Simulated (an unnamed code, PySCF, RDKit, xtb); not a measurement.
# CH4Al2B: from the formula to a structure, part 3 of 3

Only the formula CH4Al2B is given (odd number of electrons). Aim: find the structure of lowest free energy at 298.15 K, then its properties.

xtb, the unnamed code and PySCF; isolated molecules. Earlier steps stand in the parts before.

**14. Density, orbitals and dipole (PBE0/def2-TZVPD)**

Input file input.yaml:

```yaml
crystal:
  periodic: [false, false, false]
  atoms:
    - {symbol: C, position_ang: [-0.258771, 0.065397, -0.670977]}
    - {symbol: Al, position_ang: [-2.339661, 0.325684, -0.557687]}
    - {symbol: Al, position_ang: [-0.179082, 2.015035, -0.881901]}
    - {symbol: B, position_ang: [0.307269, 0.193224, -2.034393]}
    - {symbol: H, position_ang: [0.937476, -0.540511, -2.752791]}
    - {symbol: H, position_ang: [0.131188, 1.335941, -2.599527]}
    - {symbol: H, position_ang: [0.037370, -0.782743, -0.044757]}
    - {symbol: H, position_ang: [-1.833538, 2.202116, -1.128485]}
basis:
  gaussian: {orbitals: def2-TZVPD}
magnetization: {spin_polarized: true, initial_magnetization: 1}
hamiltonian: {xc: pbe0}
output: {forces: true, orbitals: {seedname: orbitals}}
```

Started as:

```bash
dft run input.yaml --threads 2 --pin off --max-ram 4350MiB --events-out events.jsonl --progress --plain --runs-dir runs
```

The log of the run (excerpt; [...] marks lines left out):

```text
Warning: RAYON_NUM_THREADS=2 ignored (pool sized by the plan → 2); use --threads N
Functional definition: PBE0
  name "PBE0"
[...]
1131 factors; their error is unknown
[...]
mean field -14962.95860191 eV, -549.8785863627 hartree, gradient 5.9e-5 eV, S^2 0.754709; 2 other end points of the search recorded, 0 dependent functions left out
[...]
reference -14962.95863883 eV, -549.8785877193 hartree; 21, 20 occupied and 175, 176 virtual orbitals, 1131 factors
[...]
Atom 3 at     0.307269     0.193224    -2.034393 Å, force     0.097085    -0.042044    -0.012249 eV/Å
Atom 4 at     0.937476    -0.540511    -2.752791 Å, force    -0.173920     0.175996     0.173413 eV/Å
Atom 5 at     0.131188     1.335941    -2.599527 Å, force     0.005160    -0.134213     0.089530 eV/Å
Atom 6 at     0.037370    -0.782743    -0.044757 Å, force    -0.107797     0.251498    -0.173802 eV/Å
Atom 7 at    -1.833538     2.202116    -1.128485 Å, force     0.009423    -0.016327    -0.004022 eV/Å
Dipole moment:     0.199842     0.151746     0.031385 e Å
```

Wall time 14 s (2 threads of Intel Xeon Platinum 8259CL at 2.50GHz (Skylake/Cascade Lake), shared host); peak memory 0.57 GiB.

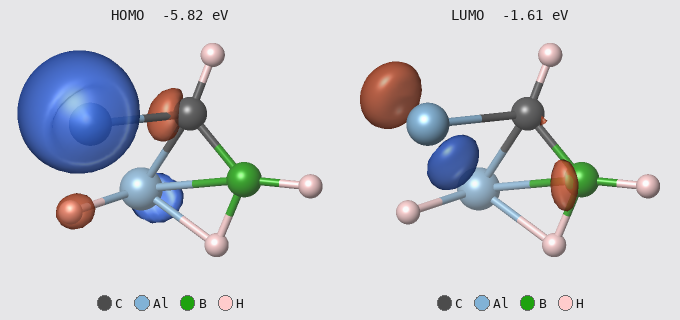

Frontier orbitals of this run (spin up), surfaces at ±0.2 Å^-3/2.

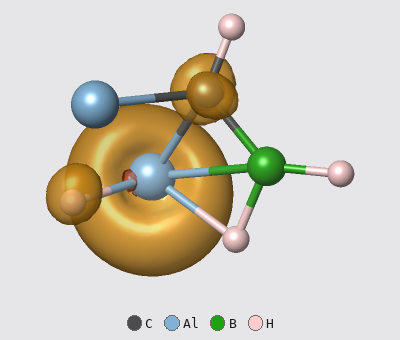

Spin density, surfaces at ±0.03 e/Å³.

**15. Frequencies after a tight-binding relaxation (GFN2-xTB)**

Input file start.xyz:

```xyz
8
c564c
C     -0.258771     0.065397    -0.670977
Al    -2.339661     0.325684    -0.557687
Al    -0.179082     2.015035    -0.881901
B      0.307269     0.193224    -2.034393
H      0.937476    -0.540511    -2.752791
H      0.131188     1.335941    -2.599527
H      0.037370    -0.782743    -0.044757
H     -1.833538     2.202116    -1.128485
```

Started as:

```bash
xtb start.xyz --gfn 2 --ohess tight --uhf 1
```

The log of the run (excerpt; [...] marks lines left out):

```text
[...]
         ::                     SUMMARY                     ::
         :::::::::::::::::::::::::::::::::::::::::::::::::::::
         :: total energy              -7.396813880035 Eh    ::
         :: gradient norm              0.000283509246 Eh/a0 ::
         :: HOMO-LUMO gap              1.431864823854 eV    ::
         ::.................................................::
         :: SCC energy                -7.469328700299 Eh    ::
         :: -> isotropic ES            0.041255672627 Eh    ::
         :: -> anisotropic ES          0.007809859637 Eh    ::
         :: -> anisotropic XC         -0.012440973138 Eh    ::
         :: -> dispersion             -0.004565624565 Eh    ::
         :: repulsion energy           0.072514820264 Eh    ::
         :: add. restraining           0.000000000000 Eh    ::
         :: total charge              -0.000000000000 e     ::
         :::::::::::::::::::::::::::::::::::::::::::::::::::::
[...]
          | TOTAL ENERGY               -7.396813880031 Eh   |
          | TOTAL ENTHALPY             -7.350166297696 Eh   |
          | TOTAL FREE ENERGY          -7.387943613064 Eh   |
          | GRADIENT NORM               0.000283379170 Eh/α |
[...]
```

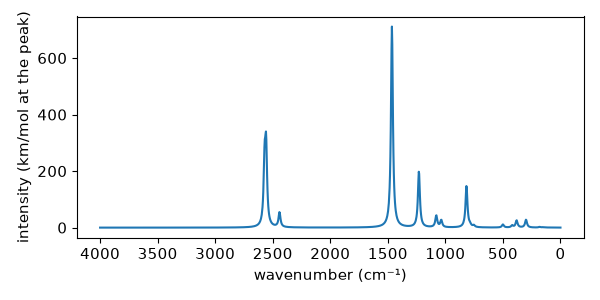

Harmonic infrared spectrum, unscaled, lines broadened by 10 cm⁻¹.

**16. Electronic excitations (TD-B3LYP/def2-SVPD)**

Input file input.py:

```python
from pyscf import gto, dft, tdscf

mol = gto.M(
    atom='''
C     -0.258771     0.065397    -0.670977
Al    -2.339661     0.325684    -0.557687
Al    -0.179082     2.015035    -0.881901
B      0.307269     0.193224    -2.034393
H      0.937476    -0.540511    -2.752791
H      0.131188     1.335941    -2.599527
H      0.037370    -0.782743    -0.044757
H     -1.833538     2.202116    -1.128485
''',
    basis='def2-svpd',
    spin=1,
    verbose=3,
    max_memory=3100,
)

ks = dft.UKS(mol)
ks.xc = 'b3lyp'
ks = ks.density_fit(auxbasis='def2-universal-jkfit')
ks.grids.level = 2
ks.max_cycle = 100
ks.kernel()
if not ks.converged:
    ks = ks.newton().run(ks.mo_coeff, ks.mo_occ)

etot = ks.e_tot
print(f'total energy: {etot:.8f} hartree')

td = ks.TDA()
td.nstates = 5
td.kernel()
td.analyze()
roots = td.e * 27.211386
osc = td.oscillator_strength()
print('state   eV      nm      f')
for i, (w, f) in enumerate(zip(roots, osc), 1):
    print('%3d %9.4f %8.1f %9.5f' % (i, w, 1239.842 / w, f))
```

Started as:

```bash
OMP_NUM_THREADS=2 python input.py
```

The log of the run:

```text
WARN: HOMO -0.169958293550258 >= LUMO -0.169958293550259

converged SCF energy = -550.00257145782  <S^2> = 0.75320353  2S+1 = 2.003201
total energy: -550.00257146 hartree
Excitation energies (eV)
[1.53598643 2.22505849 2.94880293 2.9729833  3.09606149]

** Excitation energies and oscillator strengths **
state   eV      nm      f
  1    1.5360    807.2   0.00466
  2    2.2251    557.2   0.00003
  3    2.9488    420.5   0.00120
  4    2.9730    417.0   0.01352
  5    3.0961    400.5   0.00178
```

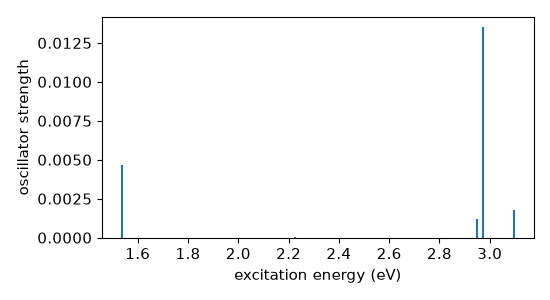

Vertical excitations as sticks.

The roots found:

| excited state | energy (eV) | strength |
| --- | --- | --- |
| 1 | 1.536 | 0.0047 |
| 2 | 2.225 | 0.0000 |
| 3 | 2.949 | 0.0012 |
| 4 | 2.973 | 0.0135 |
| 5 | 3.096 | 0.0018 |

**17. The cation at the same geometry (PBE0/def2-TZVPD)**

Edit input.yaml of step 14 so:

```diff
@@ -13,4 +13,3 @@
   gaussian: {orbitals: def2-TZVPD}
-magnetization: {spin_polarized: true, initial_magnetization: 1}
+total_charge: 1
 hamiltonian: {xc: pbe0}
-output: {forces: true, orbitals: {seedname: orbitals}}
```

Started as:

```bash
dft run input.yaml --threads 2 --pin off --max-ram 4350MiB --events-out events.jsonl --progress --plain --runs-dir runs
```

The log of the run (excerpt; [...] marks lines left out):

```text
Warning: RAYON_NUM_THREADS=2 ignored (pool sized by the plan → 2); use --threads N
Functional definition: PBE0
  name "PBE0"
[...]
1131 factors; their error is unknown
[...]
mean field -14955.21497340 eV, -549.5940132637 hartree, gradient 2.6e-5 eV, S^2 0.000000; 0 other end points of the search recorded, 0 dependent functions left out
reference -14955.21500576 eV, -549.5940144529 hartree; 20, 20 occupied and 176, 176 virtual orbitals, 1131 factors
Total energy: -14955.21500576 eV, -549.5940144529 hartree
```

Run time: 4.8 s. Hardware: 2 threads of Intel Xeon Platinum 8259CL at 2.50GHz (Skylake/Cascade Lake), shared host; peak memory 0.46 GiB.

Difference from the parent: 7.74 eV. Only this spin of the product was run; a higher spin can lie lower.

**18. The anion at the same geometry (PBE0/def2-TZVPD)**

Edit input.yaml of step 17 so:

```diff
@@ -1 +1,4 @@
+basis:
+  gaussian:
+    orbitals: def2-TZVPD
 crystal:
@@ -11,5 +14,6 @@
     - {symbol: H, position_ang: [-1.833538, 2.202116, -1.128485]}
-basis:
-  gaussian: {orbitals: def2-TZVPD}
-total_charge: 1
-hamiltonian: {xc: pbe0}
+total_charge: -1
+hamiltonian:
+  xc: pbe0
+scf:
+  lower_state_search: "off"
```

Started as:

```bash
dft run input.yaml --threads 2 --pin off --max-ram 4350MiB --events-out events.jsonl --progress --plain --runs-dir runs
```

The log of the run (excerpt; [...] marks lines left out):

```text
Warning: RAYON_NUM_THREADS=2 ignored (pool sized by the plan → 2); use --threads N
Functional definition: PBE0
  name "PBE0"
[...]
1131 factors; their error is unknown
[...]
mean field -14964.37054953 eV, -549.9304744805 hartree, gradient 8.5e-6 eV, S^2 0.000000; 0 other end points of the search recorded, 0 dependent functions left out
reference -14964.37059186 eV, -549.9304760360 hartree; 21, 21 occupied and 175, 175 virtual orbitals, 1131 factors
Total energy: -14964.37059186 eV, -549.9304760360 hartree
Checks for a lower state left out: stability, starts, cluster_reference, orbital_swaps, neighbouring_geometries, increment
```

Wall time 3.6 s (2 threads of Intel Xeon Platinum 8259CL at 2.50GHz (Skylake/Cascade Lake), shared host); peak memory 0.46 GiB.

Parent less the species with the added electron: 1.41 eV.

**19. The quartet at the same geometry (PBE0/def2-TZVPD)**

Edit input.yaml of step 18 so:

```diff
@@ -1,4 +1 @@
-basis:
-  gaussian:
-    orbitals: def2-TZVPD
 crystal:
@@ -14,6 +11,10 @@
     - {symbol: H, position_ang: [-1.833538, 2.202116, -1.128485]}
-total_charge: -1
+basis:
+  gaussian:
+    orbitals: def2-TZVPD
 hamiltonian:
-  xc: pbe0
-scf:
-  lower_state_search: "off"
+  xc: {name: PBE0}
+magnetization:
+  spin_polarized: true
+  initial_magnetization: 3
+total_charge: 0
```

Started as:

```bash
dft run input.yaml --threads 2 --pin off --max-ram 4350MiB --events-out events.jsonl --progress --plain --runs-dir runs
```

The log of the run (excerpt; [...] marks lines left out):

```text
Warning: RAYON_NUM_THREADS=2 ignored (pool sized by the plan → 2); use --threads N
Functional definition: PBE0
  name "PBE0"
[...]
1131 factors; their error is unknown
[...]
mean field -14960.92782286 eV, -549.8039566090 hartree, gradient 2.2e-5 eV, S^2 3.755708; 2 other end points of the search recorded, 0 dependent functions left out
reference -14960.92787119 eV, -549.8039583850 hartree; 22, 19 occupied and 174, 177 virtual orbitals, 1131 factors
Total energy: -14960.92787119 eV, -549.8039583850 hartree
```

It took 14 s on 2 threads of Intel Xeon Platinum 8259CL at 2.50GHz (Skylake/Cascade Lake), shared host; peak memory 0.56 GiB.

It lies 2.03 eV above the doublet.

**20. Stability of the SCF solution (PBE0/def2-SVP)**

Input file input.py:

```python
from pyscf import gto, dft

molecule = gto.Mole()
molecule.atom = '''
C       -0.258771       0.065397      -0.670977
Al      -2.339661       0.325684      -0.557687
Al      -0.179082       2.015035      -0.881901
B        0.307269       0.193224      -2.034393
H        0.937476      -0.540511      -2.752791
H        0.131188       1.335941      -2.599527
H        0.037370      -0.782743      -0.044757
H       -1.833538       2.202116      -1.128485
'''
molecule.max_memory = 3100
molecule.basis = 'def2-svp'
molecule.charge = 0
molecule.verbose = 3
molecule.spin = 1
molecule.build()

calc0 = dft.UKS(molecule, xc='pbe0')
calc0 = calc0.density_fit(auxbasis='def2-universal-jkfit')
calc0.max_cycle = 100
calc0.grids.level = 3
calc0.kernel()
if not calc0.converged:
    calc0 = calc0.newton().run(calc0.mo_coeff, calc0.mo_occ)

etot = calc0.e_tot
print('Final energy', etot)
mo_i, mo_e, stable_i, stable_e = calc0.stability(internal=True, external=True, return_status=True)
print('stable: internal', stable_i, 'external', stable_e)
```

Started as:

```bash
OMP_NUM_THREADS=2 python input.py
```

The log of the run:

```text
WARN: HOMO -0.169340824599628 >= LUMO -0.169340824599628

converged SCF energy = -549.639263290802  <S^2> = 0.75398267  2S+1 = 2.0039787
Final energy -549.6392632908021
<class 'pyscf.df.df_jk.DFUKS'> wavefunction is stable in the internal stability analysis
<class 'pyscf.df.df_jk.DFUKS'> wavefunction is stable in the real -> complex stability analysis
<class 'pyscf.df.df_jk.DFUKS'> wavefunction has an UHF/UKS -> GHF/GKS instability
stable: internal True external False
```

The stability test raises a flag; for an open shell a flag towards a general spinor solution can be the free rotation of the spin.

**21. Summary of results**

The summary covers parts 1 to 3.

```
                                                       quantity                                                                                 value
                                         lowest structure found                                             [H]1[BH]2[CH]3[Al][AlH]123 ‡, doublet, C1
                                                  next finalist                       [H]1[AlH2]2[C]3[BH][Al]132 ‡, doublet, 5.8 kcal/mol higher in G
                      share at equilibrium, among the finalists                                                                               100.0 %
                                                         funnel  102 starts, 51 minima at GFN2-xTB, 16 screening runs, 1 rescued, 6 relaxed, 3 ranked
harmonic wavenumbers, lowest and highest (PBE0-D3(BJ)/def2-SVP)                                                                     188 and 3203 cm⁻¹
                            rotational constants, same geometry                                                          0.2484, 0.1314, 0.09781 cm⁻¹
                                dipole moment (PBE0/def2-TZVPD)                                                                                1.21 D
           HOMO energy (highest over α and β) (PBE0/def2-TZVPD)                                                                              -5.82 eV
            LUMO energy (lowest over α and β) (PBE0/def2-TZVPD)                                                                              -2.87 eV
                         lowest excitation (TD-B3LYP/def2-SVPD)                                                                   1.54 eV (f = 0.005)
                   strongest of the states computed, same level                                                                   2.97 eV (f = 0.014)
             vertical ionisation energy (to the singlet cation)                                                                               7.74 eV
                                     vertical electron affinity                                                                               1.41 eV
                                  vertical quartet less doublet                                                                              +2.03 eV
```

What this shows: The search ends on `[H]1[BH]2[CH]3[Al][AlH]123` ‡. The margin of 5.8 kcal/mol over the next finalist is beyond the usual error of the last level; it says nothing of structures that weren't ranked. PBE0-D3(BJ)/def2-SVP, HF/def2-SVP and MP2/def2-SVP already put its bonding pattern lowest among the structures in one piece. 9 minima inside the window were never screened. The stability test raises a flag; for an open shell a flag towards a general spinor solution can be the free rotation of the spin. The search is not exhaustive (a finite list of starts, one conformer a finalist), so a lower isomer can't be ruled out. Patterns outside the rules of the enumeration were met only by chance.

‡ marks the bonded skeleton alone, with all bonds drawn single: no Lewis structure was assigned that passes a check against the bond lengths.
